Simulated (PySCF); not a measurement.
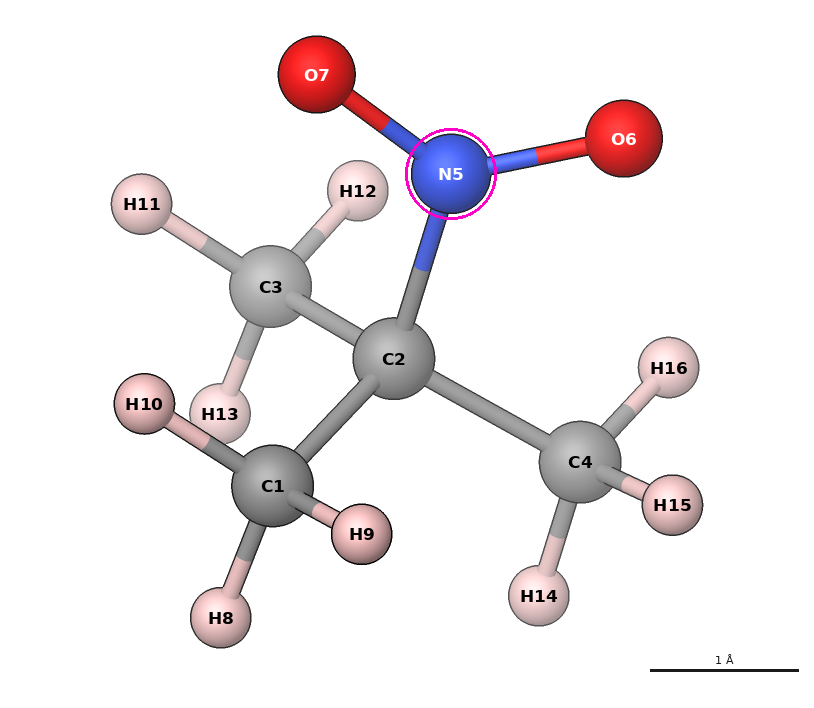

Orthographic view. Atoms fade into the background with distance from the viewer. The computed structure is the end point of a PBE0-D3(BJ)/def2-SVP optimisation. No frequency run is at hand to confirm it as a minimum.

Q: Which atoms are bonded to the circled atom?

A: The circled atom is N5; it is bonded to C2, O6, O7.

Q: What is the shortest path along bonds from the circled atom to H16?

A: N5–C2–C4–H16, 3 bonds; through space the two are 2.75 Å apart.

Q: Which atom is nearest the viewer?

A: H9, 1.8 Å in front of the mean position.

Q: Of C2 and C3, which is nearer the viewer?

A: C2; the bond to C3 points away from the viewer, so it looks shorter than its 1.52 Å.

Timing: the PBE0-D3(BJ)/def2-SVP geometry optimisation behind this (16 atoms in its input) took 49 s of wall time on one thread of Intel Xeon Platinum 8559C, with a peak memory of 0.6 GiB. The host was shared, so the time is rough.
